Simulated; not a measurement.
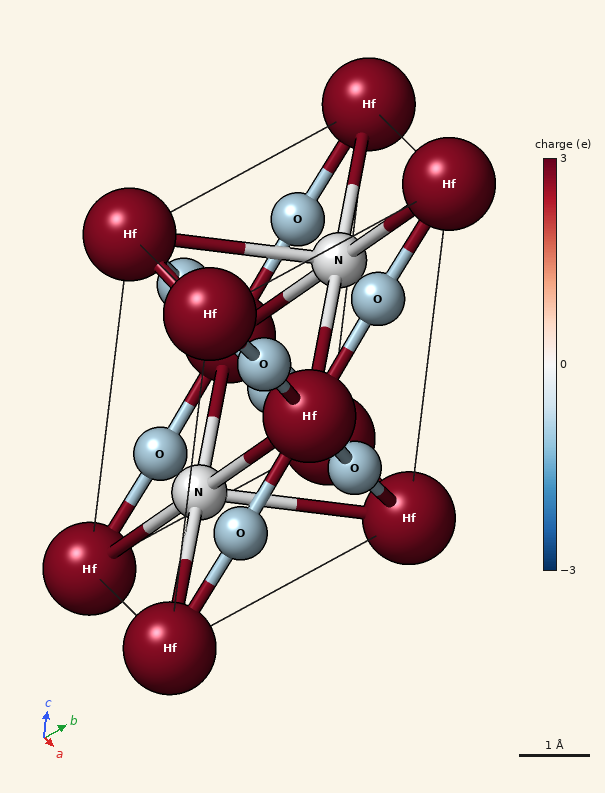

Shown here is a ball-and-stick view of the crystal, taken slightly off an axis. The parallelepiped is the simulation cell. The atoms of this HfNO₃ cell are coloured by their Bader charge.

Run with DFT, PAW plane waves, PBE and these settings: a kinetic-energy cutoff of 420 eV, k-grid 7×7×7, Gaussian smearing of 0.017 eV, no spin polarisation. The pressure of the cell is 34 GPa.

> Describe the charge distribution among the elements.

Most positive: Hf; most negative: O. Charges: about Hf +2.7 e; N 0.0 e; O -0.9 e.

Note that this is a generated cell, made by putting these elements into a known structure type (the compound may or may not exist in this form), and that it hasn't been relaxed. It went into a calculation with the program.

At this level of theory the cell isn't at rest (compressed, at 34 GPa and force components up to 0.9 eV/Å), so its distances can differ from those at equilibrium, the more so the softer the solid.

Time and hardware: the run behind this (10 atoms in its input) took 65 s of wall time on one thread (processor not recorded). The program was a development build.
